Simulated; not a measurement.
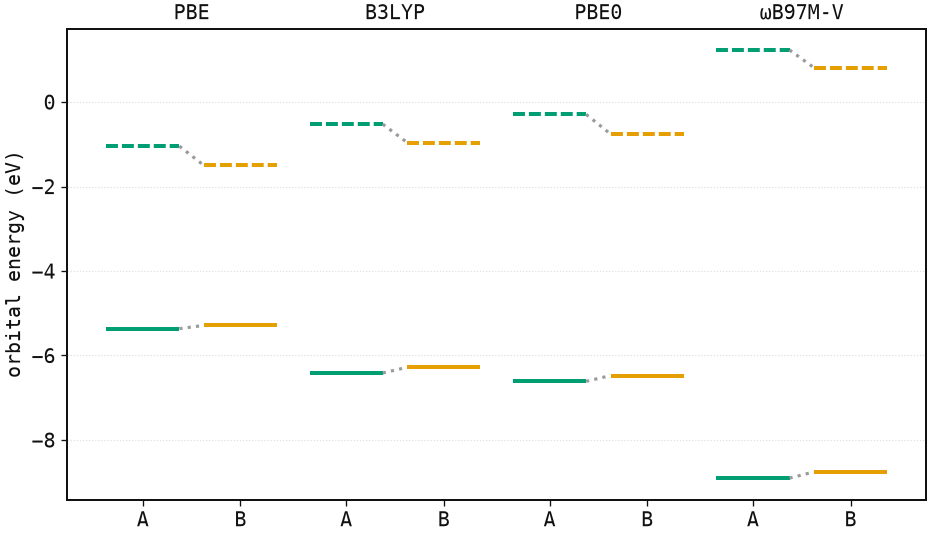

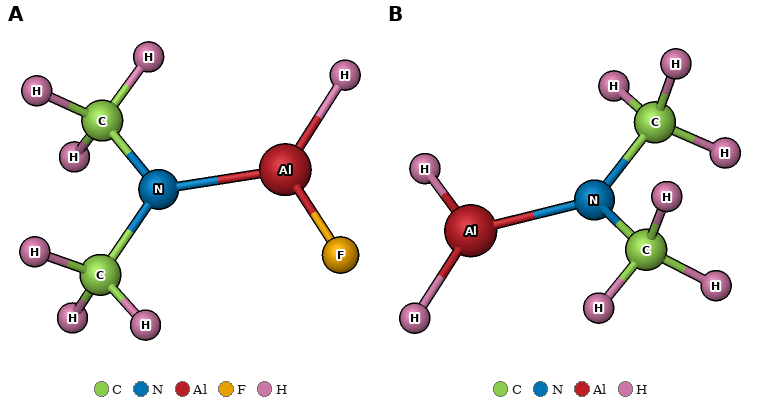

One change: A, C₂H₇AlFN (SMILES C[N](C)[AlH][F]), becomes B, C₂H₈AlN (SMILES C[N](C)[AlH2]). F on Al is replaced by H. HOMO (solid) and LUMO (dashed) computed in def2-TZVPP at PBE0-D4/def2-TZVP geometries, both minima by their frequencies, gas phase. Empty levels above zero depend strongly on the basis.

What does the change do to HOMO and LUMO?

PBE: the HOMO rises by 0.08 eV, the LUMO falls by 0.45 eV, and the separation goes from 4.32 to 3.79 eV. B3LYP: the HOMO rises by 0.13 eV, the LUMO falls by 0.44 eV, and the separation goes from 5.89 to 5.32 eV. PBE0: the HOMO rises by 0.14 eV, the LUMO falls by 0.46 eV, and the separation goes from 6.32 to 5.72 eV. ωB97M-V: the HOMO rises by 0.15 eV, the LUMO falls by 0.42 eV, and the separation goes from 10.14 to 9.57 eV.

Do the functionals agree on the effect?

They agree on the direction for both levels; the HOMO shift lies between 0.08 and 0.15 eV and the LUMO shift between −0.46 and −0.42 eV, while the separations themselves differ by up to 5.8 eV between functionals.

Note: one conformer of each flexible molecule.
